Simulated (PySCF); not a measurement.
## Run report: C4H11NSi2, excited-state calculation

- system: C4H11NSi2
- method: TDDFT PBE0/def2-SVPD, vertical, gas phase, core orbitals frozen in the response (PySCF 2.14.0)

The geometry comes from this level: GFN2-xTB.

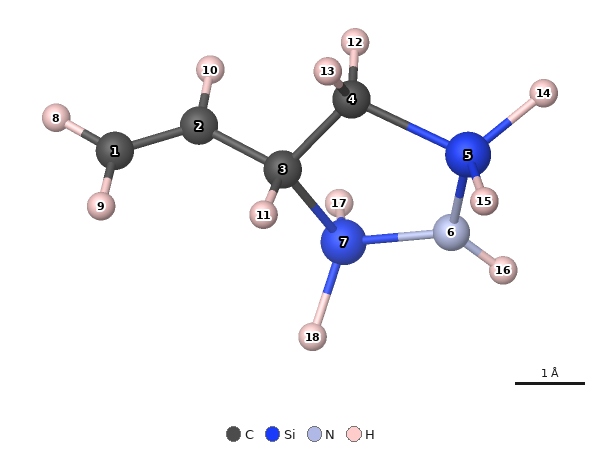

Fig. 1: The input geometry (ball-and-stick view, seen at a tilt; atoms are numbered from 1 in the order of the input). Bond lengths as drawn: C–C 1.32 to 1.54 Å, C–H 1.08 to 1.09 Å, C–Si 1.90 to 1.92 Å, H–N 1.00 Å, H–Si 1.46 to 1.47 Å and N–Si 1.73 to 1.74 Å.

### Key numbers

| quantity | value |
| --- | --- |
| outcome | converged |
| total energy | −791.986035 hartree |
| HOMO | −7.03 eV |
| LUMO | 0.19 eV |
| dipole moment | 0.54 D |
| mean polarisability | 105.19 a.u. |
| lowest singlet excitation | 6.01 eV |
| hardware | 1 CPU thread, shared host |
| wall time | 41 s |
| peak memory | 0.98 GiB |

### Input file
```
{"job": {"kind": "uv", "xc": "PBE0", "basis": "def2-SVPD", "nstates": 6, "ntriplets": 2}, "charge": 0, "multiplicity": 1}
C      2.955730    -0.326377    -0.195228
C      1.696157    -0.629864    -0.457804
C      0.513288     0.005882     0.175595
C     -0.511025    -1.030313     0.664244
Si    -2.186627    -0.176105     0.927065
N     -1.953228     1.063167    -0.266082
Si    -0.394488     1.211754    -1.003591
H      3.779760    -0.801776    -0.700740
H      3.215236     0.419106     0.539274
H      1.471496    -1.384572    -1.202602
H      0.853263     0.588358     1.037936
H     -0.621934    -1.803726    -0.099074
H     -0.138342    -1.533438     1.557840
H     -3.340990    -1.010973     0.583220
H     -2.346778     0.404615     2.266331
H     -2.706507     1.672696    -0.530082
H     -0.405506     0.755496    -2.398453
H      0.111737     2.582389    -0.909506
```

The first line tells a small driver script what to run in PySCF; the rest is the geometry in Å.

Launch command:
```bash
OMP_NUM_THREADS=1 python <driver script> task.json out
```

### The program's output
```
coarse grid: 15480 points
cycle   1  E = -791.8116209360  dE =  6.650e-01  |g| = 5.512e-01  |ddm| = 6.951e+00
cycle   2  E = -791.7485984155  dE =  6.302e-02  |g| = 7.495e-01  |ddm| = 2.175e+00
cycle   3  E = -791.8850392843  dE = -1.364e-01  |g| = 8.424e-02  |ddm| = 1.169e+00
cycle   4  E = -791.8865397338  dE = -1.500e-03  |g| = 3.476e-02  |ddm| = 2.188e-01
cycle   5  E = -791.8868540388  dE = -3.143e-04  |g| = 7.235e-03  |ddm| = 7.664e-02
cycle   6  E = -791.8868646267  dE = -1.059e-05  |g| = 3.411e-03  |ddm| = 1.841e-02
cycle   7  E = -791.8868676276  dE = -3.001e-06  |g| = 6.026e-04  |ddm| = 7.301e-03
final grid: 138768 points
cycle   8  E = -791.9860173107  dE = -2.932e-05  |g| = 8.123e-03  |ddm| = 1.578e-01
cycle   9  E = -791.9860031149  dE =  1.420e-05  |g| = 1.105e-02  |ddm| = 3.278e-02
cycle  10  E = -791.9860343684  dE = -3.125e-05  |g| = 1.285e-03  |ddm| = 1.832e-02
cycle  11  E = -791.9860347955  dE = -4.271e-07  |g| = 2.254e-04  |ddm| = 2.712e-03
cycle  12  E = -791.9860348069  dE = -1.135e-08  |g| = 9.893e-05  |ddm| = 6.732e-04
cycle  13  E = -791.9860348091  dE = -2.241e-09  |g| = 2.954e-05  |ddm| = 2.470e-04
cycle  14  E = -791.9860348093  dE = -2.256e-10  |g| = 7.796e-06  |ddm| = 7.728e-05
```

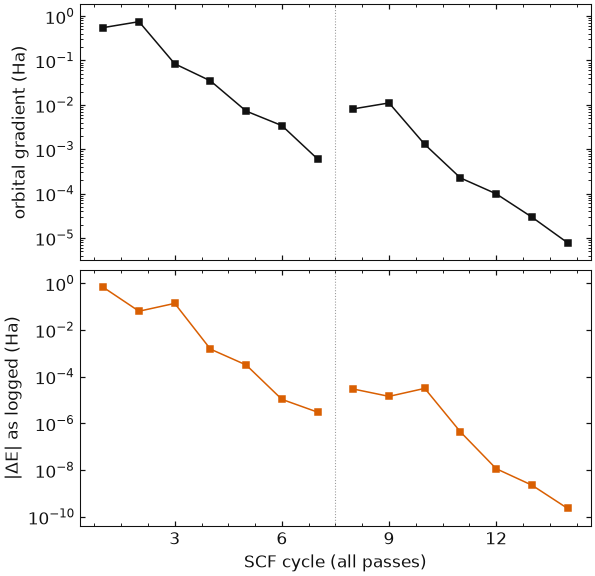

Fig. 2: Convergence of the self-consistent field: orbital gradient and size of the energy change against the SCF cycle. The dotted line marks the change from a coarse to the final integration grid. The first 7 cycles use a coarse grid, the final grid takes over at cycle 8, and the field converges after 14 cycles in all.

```
converged SCF energy = -791.9860348093

Static polarisability (au): isotropic 105.191, principal 87.609 98.456 129.507

Singlet excitations
state   eV       nm        f      main configurations
  1   6.0055    206.5   0.00469   H-1->L 0.62, H->L 0.30
  2   6.3275    195.9   0.00289   H->L 0.56, H-1->L 0.29
  3   6.4801    191.3   0.01499   H-1->L+1 0.29, H->L+1 0.24, H->L+2 0.21
  4   6.5521    189.2   0.03300   H->L+2 0.53, H->L+1 0.16, H-1->L+1 0.14
  5   6.6825    185.5   0.01414   H-1->L+2 0.71, H->L+2 0.17
  6   6.8156    181.9   0.28944   H->L+1 0.39, H-1->L+1 0.37

Triplet excitations (Tamm-Dancoff, eV): 4.3200 5.7208
```

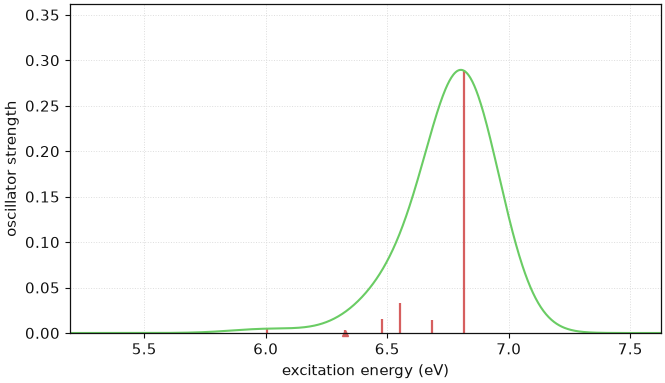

Fig. 3: Computed excitations as sticks (degenerate states added up, dark ones marked on the axis), with a Gaussian envelope of 0.35 eV full width at half maximum, scaled to the tallest. Of the 6 states the lowest lies at 6.01 eV (f = 0.005); the strongest line is at 6.82 eV, or 182 nm (f = 0.289).

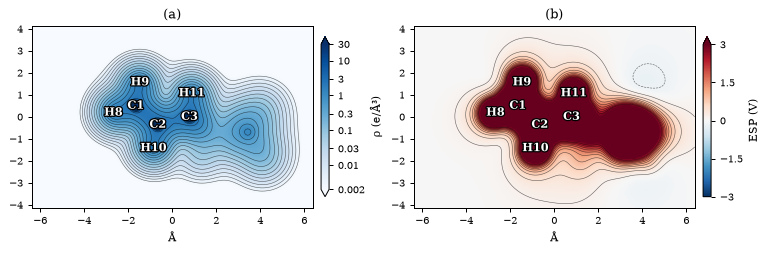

Fig. 4: (a) electron density; (b) electrostatic potential on the plane of atoms C1, C2 and H10. The section cuts through C and H sites. The potential has no marked negative region in this plane.

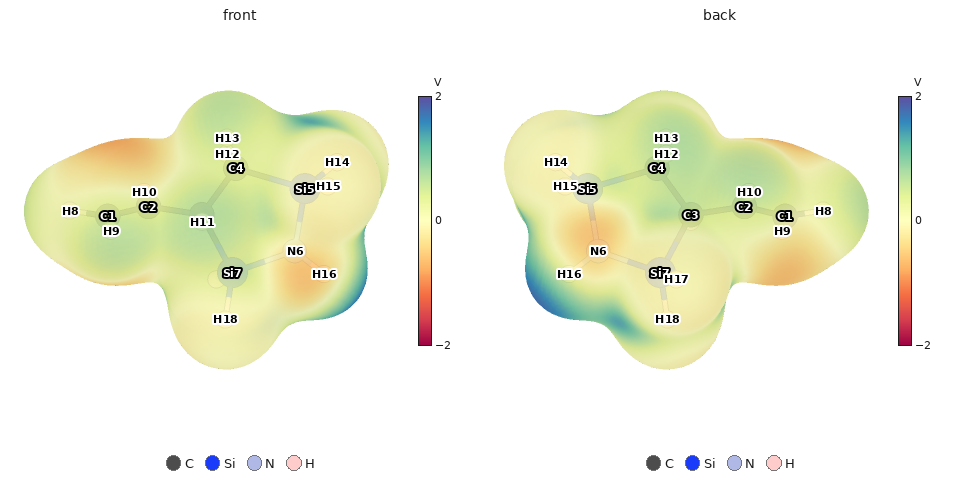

Fig. 5: The molecular electrostatic potential painted on the density surface at 0.002 e/bohr³, seen at a tilt and from behind; red is negative and blue positive. Its dipole moment is 0.54 D.

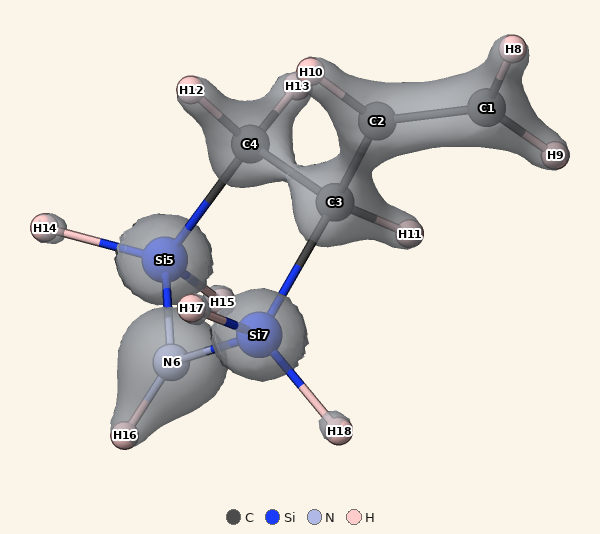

Fig. 6: Isosurface of the total electron density at 1.5 e/Å³ (grey), seen at an oblique angle. At this value the surface falls into eight separate pieces. It is pinched off along the Si–N (1.73 Å) and C–Si (1.90 Å) contacts. On the grid the lowest density along these lines, outside the cores, is 2.3 e/Å³ (C–C, 1.32 Å), 0.89 e/Å³ (Si–N, 1.73 Å), 0.77 e/Å³ (C–Si, 1.90 Å) and 2.3 e/Å³ (N–H, 1.00 Å).

Hardware used: one thread of AMD EPYC 7B13. The machine was shared with other jobs.
